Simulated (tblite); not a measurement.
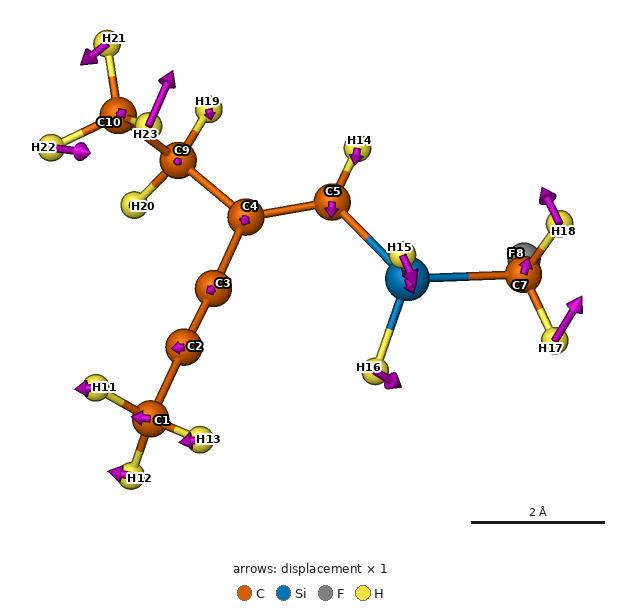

A relaxation of C₈H₁₃FSi. The starting structure is drawn; purple arrows show the displacements, at their true length. The two geometries are superimposed by the best rigid fit.

Style: ball-and-stick. Shown at a tilt.

Method: GFN2-xTB geometry optimisation, gas phase in tblite. 

**Which element moves most?**

Hydrogen: up to 0.99 Å, against 0.31 Å for carbon.

**What happened in the run?**

The energy falls by 13.7 kcal/mol in 161 geometry steps. The atom that moves furthest after the best rigid fit is an H atom (0.99 Å). By element the largest moves are H 0.99 Å, C 0.31 Å, Si 0.26 Å, F 0.24 Å. Among the contacts that change: C–Si 1.871 → 1.920 Å, C–C 1.486 → 1.444 Å, C–C 1.446 → 1.413 Å, C–H 1.119 → 1.088 Å. Among the angles between lasting bonds that change: C–C–Si 116.3° → 124.2°, F–C–H 113.7° → 106.1°, C–Si–H 112.6° → 105.8°. Among other motions, groups turn about C–C by about 50°, C–Si by about 35°. Cost: 2.7 s on 1 thread of Arm Neoverse N1, on a shared host.
